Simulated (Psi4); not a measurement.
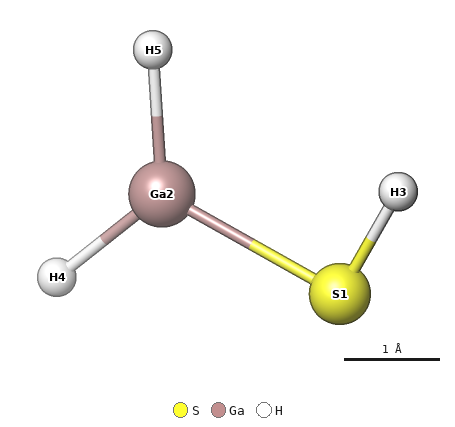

*The structure as given in the input (ball-and-stick view, seen at a tilt; atoms are numbered from 1 in the order of the input). Sticks mark near contacts.*

Bond lengths as drawn: Ga–H 1.56 Å, Ga–S 2.20 Å and H–S 1.34 Å.

# Run report: GaH3S, molecular dynamics (part 1 of 2)

The run: molecular dynamics of GaH3S. Method and program: PBE0/STO-3G, RKS, dispersion D4 (Psi4 1.11).

The geometry comes from this level: PBE0-D4/def2-TZVP.

Input file (gah3s_ase.py):
```python
import numpy as np
from ase.calculators.psi4 import Psi4
from ase import Atoms
from ase import units
from ase.md.velocitydistribution import MaxwellBoltzmannDistribution, Stationary
from ase.md.verlet import VelocityVerlet

mol = Atoms(['S', 'Ga', 'H', 'H', 'H'], positions=[
    [0.039000, -1.453300, 0.684400],
    [-0.329300, 0.433200, -0.383400],
    [1.263800, -1.108400, 1.113300],
    [-1.711200, 0.532500, -1.097900],
    [0.787500, 1.522400, -0.357800],
])
calc = Psi4(atoms=mol, method='pbe0-d4', basis='STO-3G', memory='1600MB', num_threads=1, charge=0, multiplicity=1, label='psi4-calc', reference='rks')
mol.calc = calc

MaxwellBoltzmannDistribution(mol, temperature_K=300.0, rng=np.random.default_rng(575))
Stationary(mol)
dyn = VelocityVerlet(mol, 0.25 * units.fs)
def show():
    ep, ek = mol.get_potential_energy(), mol.get_kinetic_energy()
    print(f'step {dyn.nsteps:3d}  Epot {ep:14.6f}  Ekin {ek:9.6f}  Etot {ep + ek:14.6f} eV  T {mol.get_temperature():7.1f} K')
dyn.attach(show)
dyn.run(25)
```

Machine: 1 thread of Intel Xeon @ 2.50GHz (Skylake/Cascade Lake), 16 GiB of memory available, shared host.

Launch command:
```bash
python gah3s_ase.py
```

What the program printed:
```
gradient() will perform analytic gradient computation.

   => Loading Basis Set <=

    Name: STO-3G
    Role: ORBITAL
    Keyword: BASIS

   => PBE0-D4(BJ,EEQ)ATM: Empirical Dispersion <=

        a1 =       0.400856
        a2 =       5.029288
       alp =      16.000000
        s6 =       1.000000
        s8 =       1.200655
        s9 =       1.000000
        ga =       3.000000
        gc =       2.000000
        wf =       6.000000

         ---------------------------------------------------------
                                   SCF
                              RKS Reference
                        1 Threads,   1525 MiB Core
         ---------------------------------------------------------

  ==> Geometry <==

    Molecular point group: c1
    Full point group: C1

    Geometry (in Angstrom), charge = 0, multiplicity = 1:

       Center              X                  Y                   Z               Mass
    ------------   -----------------  -----------------  -----------------  -----------------
         S            0.230797269428    -1.282394761491     0.719804080500    31.972071174400
         GA          -0.123249137745     0.579531728848    -0.332935725827    68.925573500000
         H            1.508464980808    -0.932457719610     1.134626886597     1.007825032230
         H           -1.123785688527     0.670965605723    -0.777036874376     1.007825032230
         H            0.722606934751     1.309550836403    -0.422920253071     1.007825032230

  Running in c1 symmetry.

  Rotational constants: A =      4.37645  B =      0.15598  C =      0.15063 [cm^-1]
  Rotational constants: A = 131202.76885  B =   4676.14013  C =   4515.80061 [MHz]
  Nuclear repulsion =  169.445352353646655

  Charge       = 0
  Multiplicity = 1
  Electrons    = 50
  Nalpha       = 25
  Nbeta        = 25

  ==> Algorithm <==

  SCF Algorithm Type is DF.
  DIIS enabled.
  MOM disabled.
  Fractional occupation disabled.
  Guess Type is SAD.
  Energy threshold   = 1.00e-08
  Density threshold  = 1.00e-08
  Integral threshold = 1.00e-12

  ==> Primary Basis <==

  Basis Set: STO-3G
    Blend: STO-3G
    Number of shells: 16
    Number of basis functions: 30
    Number of Cartesian functions: 31
    Spherical Harmonics?: true
    Max angular momentum: 2

  ==> DFT Potential <==

   => LibXC <=

    Version 7.1.2

   => Composite Functional: PBE0-D4BJEEQATM <=

    PBE0-d4bjeeqatm Hyb-GGA Exchange-Correlation Functional

    Deriv               =              1
    GGA                 =           TRUE
    Meta                =          FALSE

    Exchange Hybrid     =           TRUE
    MP2 Hybrid          =          FALSE

   => Exchange Functionals <=

    0.7500   Perdew, Burke & Ernzerhof

   => Exact (HF) Exchange <=

    0.2500               HF

   => Correlation Functionals <=

    1.0000   Perdew, Burke & Ernzerhof

   => LibXC Density Thresholds  <==

    XC_HYB_GGA_XC_PBEH:  1.00E-15

   => Molecular Quadrature <=

    Radial Scheme          =       TREUTLER
    Pruning Scheme         =           NONE
    Nuclear Scheme         =       TREUTLER

    Blocking Scheme        =         OCTREE
    BS radius alpha        =              1
    Pruning alpha          =              1
    Radial Points          =             75
    Spherical Points       =            302
    Total Points           =         105807
    Total Blocks           =            836
    Max Points             =            256
    Max Functions          =             29
    Weights Tolerance      =       1.00E-15

   => Loading Basis Set <=

    Name: (STO-3G AUX)
    Role: JKFIT
    Keyword: DF_BASIS_SCF

  ==> Integral Setup <==

  DFHelper Memory: AOs need 0.005 GiB; user supplied 1.056 GiB.
  SCF_SUBTYPE=INCORE selected. In-core MEM_DF algorithm will be used.
  Using in-core AOs.

  ==> MemDFJK: Density-Fitted J/K Matrices <==

    J tasked:                   Yes
    K tasked:                   Yes
    wK tasked:                   No
    Memory [MiB]:              1081
    Algorithm:                 Core
    Schwarz Cutoff:           1E-12
    Mask sparsity (%):       5.5556
    Fitting Condition:        1E-10

   => Auxiliary Basis Set <=

  Basis Set: (STO-3G AUX)
    Blend: DEF2-UNIVERSAL-JKFIT
    Number of shells: 116
    Number of basis functions: 448
    Number of Cartesian functions: 586
    Spherical Harmonics?: true
    Max angular momentum: 5

  Cached 100.0% of DFT collocation blocks in 0.062 [GiB].

  Minimum eigenvalue in the overlap matrix is 1.6438340193E-01.
  Reciprocal condition number of the overlap matrix is 7.8689348672E-02.
    Using symmetric orthogonalization.

  ==> Pre-Iterations <==

  SCF Guess: Superposition of Atomic Densities via on-the-fly atomic UHF (no occupation information).

   -------------------------
    Irrep   Nso     Nmo
   -------------------------
     A         30      30
   -------------------------
    Total      30      30
   -------------------------

  ==> Iterations <==

                           Total Energy        Delta E     RMS |[F,P]|

   @DF-RKS iter SAD: -2295.49875327834116   -2.29550e+03   0.00000e+00
   @DF-RKS iter   1: -2295.94881663392971   -4.50063e-01   3.39540e-02 ADIIS/DIIS
   @DF-RKS iter   2: -2269.88633292918848    2.60625e+01   2.24013e-01 ADIIS
   @DF-RKS iter   3: -2297.06988539740405   -2.71836e+01   1.87350e-02 ADIIS/DIIS
   @DF-RKS iter   4: -2297.47884574706904   -4.08960e-01   3.78770e-03 ADIIS/DIIS
   @DF-RKS iter   5: -2297.49062129958929   -1.17756e-02   8.99142e-04 ADIIS/DIIS
   @DF-RKS iter   6: -2297.49122712390590   -6.05824e-04   3.28725e-04 ADIIS/DIIS
   @DF-RKS iter   7: -2297.49130058644141   -7.34625e-05   1.30077e-04 ADIIS/DIIS
   @DF-RKS iter   8: -2297.49131689520118   -1.63088e-05   1.40038e-05 DIIS
   @DF-RKS iter   9: -2297.49131712260942   -2.27408e-07   5.44157e-06 DIIS
   @DF-RKS iter  10: -2297.49131716492775   -4.23183e-08   2.63152e-06 DIIS
   @DF-RKS iter  11: -2297.49131717333103   -8.40328e-09   1.59134e-07 DIIS
   @DF-RKS iter  12: -2297.49131717337923   -4.82032e-11   2.15361e-08 DIIS
   @DF-RKS iter  13: -2297.49131717338105   -1.81899e-12   4.73004e-09 DIIS
  Energy and wave function converged.

  ==> Post-Iterations <==

   Electrons on quadrature grid:
      Ntotal   =   50.0000151889 ; deviation = 1.519e-05

    Orbital Energies [Eh]
    ---------------------

    Doubly Occupied:

       1A   -369.138587     2A    -87.929964     3A    -44.885830
       4A    -40.637183     5A    -40.622961     6A    -40.621363
       7A     -7.728339     8A     -5.650134     9A     -5.644099
      10A     -5.637101    11A     -5.203282    12A     -3.526467
      13A     -3.498437    14A     -3.493852    15A     -0.708300
      16A     -0.501733    17A     -0.400157    18A     -0.379615
      19A     -0.296336    20A     -0.222752    21A     -0.218435
      22A     -0.205624    23A     -0.192448    24A     -0.186571
      25A     -0.182005

    Virtual:

      26A      0.002052    27A      0.199245    28A      0.226484
      29A      0.514954    30A      0.645964

    Final Occupation by Irrep:
              A
    DOCC [    25 ]
    NA   [    25 ]
    NB   [    25 ]

  @DF-RKS Final Energy: -2297.49131717338105

   => Energetics <=

    Nuclear Repulsion Energy =            169.4453523536466548
    One-Electron Energy =               -3544.4954586066332922
    Two-Electron Energy =                1154.4148475996405523
    DFT Exchange-Correlation Energy =     -76.8533121919177091
    Empirical Dispersion Energy =          -0.0027463281172888
    VV10 Nonlocal Energy =                  0.0000000000000000
    Total Energy =                      -2297.4913171733805939

Computation Completed

Properties will be evaluated at   0.000000,   0.000000,   0.000000 [a0]

Properties computed using the SCF density matrix

 Multipole Moments:

 ------------------------------------------------------------------------------------
     Multipole            Electronic (a.u.)      Nuclear  (a.u.)        Total (a.u.)
 ------------------------------------------------------------------------------------

 L = 1.  Multiply by 2.5417464519 to convert [e a0] to [Debye]
 Dipole X            :         -1.4165602            1.8506452            0.4340850
 Dipole Y            :          2.4072532           -2.8436105           -0.4363573
 Dipole Z            :         -1.7203714            2.1363874            0.4160161
 Magnitude           :                                                    0.7429043

 ------------------------------------------------------------------------------------

	total time  =          3 seconds =       0.05 minutes

         ------------------------------------------------------------
                                   SCF GRAD
         ------------------------------------------------------------

  ==> Geometry <==

    Molecular point group: c1
    Full point group: C1

    Geometry (in Angstrom), charge = 0, multiplicity = 1:

       Center              X                  Y                   Z               Mass
    ------------   -----------------  -----------------  -----------------  -----------------
         S            0.230797269428    -1.282394761491     0.719804080500    31.972071174400
         GA          -0.123249137745     0.579531728848    -0.332935725827    68.925573500000
         H            1.508464980808    -0.932457719610     1.134626886597     1.007825032230
         H           -1.123785688527     0.670965605723    -0.777036874376     1.007825032230
         H            0.722606934751     1.309550836403    -0.422920253071     1.007825032230

  Nuclear repulsion =  169.445352353646655

  ==> Basis Set <==

  Basis Set: STO-3G
    Blend: STO-3G
    Number of shells: 16
    Number of basis functions: 30
    Number of Cartesian functions: 31
    Spherical Harmonics?: true
    Max angular momentum: 2

  ==> DFJKGrad: Density-Fitted SCF Gradients <==

    Gradient:                    1
    J tasked:                  Yes
    K tasked:                  Yes
    wK tasked:                  No
    Integrals threads:           1
    Memory [MiB]:             1144
    Schwarz Cutoff:          1E-12
    Fitting Condition:       1E-10

   => Auxiliary Basis Set <=

  Basis Set: (STO-3G AUX)
    Blend: DEF2-UNIVERSAL-JKFIT
    Number of shells: 116
    Number of basis functions: 448
    Number of Cartesian functions: 586
    Spherical Harmonics?: true
    Max angular momentum: 5

  ==> DFT Potential <==

   => LibXC <=

    Version 7.1.2

   => Composite Functional: PBE0-D4BJEEQATM <=

    PBE0-d4bjeeqatm Hyb-GGA Exchange-Correlation Functional

    Deriv               =              1
    GGA                 =           TRUE
    Meta                =          FALSE

    Exchange Hybrid     =           TRUE
    MP2 Hybrid          =          FALSE

   => Exchange Functionals <=

    0.7500   Perdew, Burke & Ernzerhof

   => Exact (HF) Exchange <=

    0.2500               HF

   => Correlation Functionals <=

    1.0000   Perdew, Burke & Ernzerhof

   => LibXC Density Thresholds  <==

    XC_HYB_GGA_XC_PBEH:  1.00E-15

   => Molecular Quadrature <=

    Radial Scheme          =       TREUTLER
    Pruning Scheme         =           NONE
    Nuclear Scheme         =       TREUTLER

    Blocking Scheme        =         OCTREE
    BS radius alpha        =              1
    Pruning alpha          =              1
    Radial Points          =             75
    Spherical Points       =            302
    Total Points           =         105807
    Total Blocks           =            836
    Max Points             =            256
    Max Functions          =             29
    Weights Tolerance      =       1.00E-15

  -Total Gradient:
     Atom            X                  Y                   Z
    ------   -----------------  -----------------  -----------------
       1       -0.013172103014    -0.037201724147     0.009221595780
       2       -0.037169593542     0.102878771018    -0.067356368302
       3        0.014170656383     0.009532178650     0.003752246924
       4        0.112224679671    -0.010341685406     0.049541828883
       5       -0.076040300852    -0.064813723609     0.004829920131

	total time  =          1 seconds =       0.02 minutes
```

Standard output:
```
step   0  Epot  -62517.371172  Ekin  0.066336  Etot  -62517.304836 eV  T   102.6 K
step   1  Epot  -62517.380915  Ekin  0.076078  Etot  -62517.304836 eV  T   117.7 K
step   2  Epot  -62517.402306  Ekin  0.097461  Etot  -62517.304845 eV  T   150.8 K
step   3  Epot  -62517.435237  Ekin  0.130373  Etot  -62517.304864 eV  T   201.7 K
step   4  Epot  -62517.479456  Ekin  0.174560  Etot  -62517.304896 eV  T   270.1 K
step   5  Epot  -62517.534537  Ekin  0.229596  Etot  -62517.304940 eV  T   355.2 K
step   6  Epot  -62517.599862  Ekin  0.294861  Etot  -62517.305001 eV  T   456.2 K
step   7  Epot  -62517.674594  Ekin  0.369515  Etot  -62517.305078 eV  T   571.7 K
step   8  Epot  -62517.757654  Ekin  0.452480  Etot  -62517.305174 eV  T   700.1 K
step   9  Epot  -62517.847707  Ekin  0.542417  Etot  -62517.305290 eV  T   839.3 K
step  10  Epot  -62517.943142  Ekin  0.637713  Etot  -62517.305429 eV  T   986.7 K
step  11  Epot  -62518.042056  Ekin  0.736465  Etot  -62517.305591 eV  T  1139.5 K
step  12  Epot  -62518.142230  Ekin  0.836449  Etot  -62517.305781 eV  T  1294.2 K
step  13  Epot  -62518.241096  Ekin  0.935093  Etot  -62517.306003 eV  T  1446.8 K
step  14  Epot  -62518.335685  Ekin  1.029423  Etot  -62517.306262 eV  T  1592.8 K
step  15  Epot  -62518.422556  Ekin  1.115991  Etot  -62517.306565 eV  T  1726.7 K
step  16  Epot  -62518.497713  Ekin  1.190793  Etot  -62517.306920 eV  T  1842.5 K
step  17  Epot  -62518.556523  Ekin  1.249192  Etot  -62517.307331 eV  T  1932.8 K
step  18  Epot  -62518.593708  Ekin  1.285920  Etot  -62517.307789 eV  T  1989.7 K
step  19  Epot  -62518.603514  Ekin  1.295250  Etot  -62517.308265 eV  T  2004.1 K
step  20  Epot  -62518.580201  Ekin  1.271501  Etot  -62517.308700 eV  T  1967.4 K
step  21  Epot  -62518.518997  Ekin  1.209996  Etot  -62517.309001 eV  T  1872.2 K
step  22  Epot  -62518.417566  Ekin  1.108523  Etot  -62517.309043 eV  T  1715.2 K
step  23  Epot  -62518.277856  Ekin  0.969158  Etot  -62517.308698 eV  T  1499.5 K
step  24  Epot  -62518.107940  Ekin  0.800066  Etot  -62517.307874 eV  T  1237.9 K
step  25  Epot  -62517.923119  Ekin  0.616529  Etot  -62517.306590 eV  T   953.9 K
```

The Psi4 run behind this (5 atoms in its input) took 2.3 min (wall time) on one thread of Intel Xeon Platinum 8259CL (Skylake/Cascade Lake). The machine was shared with other jobs.
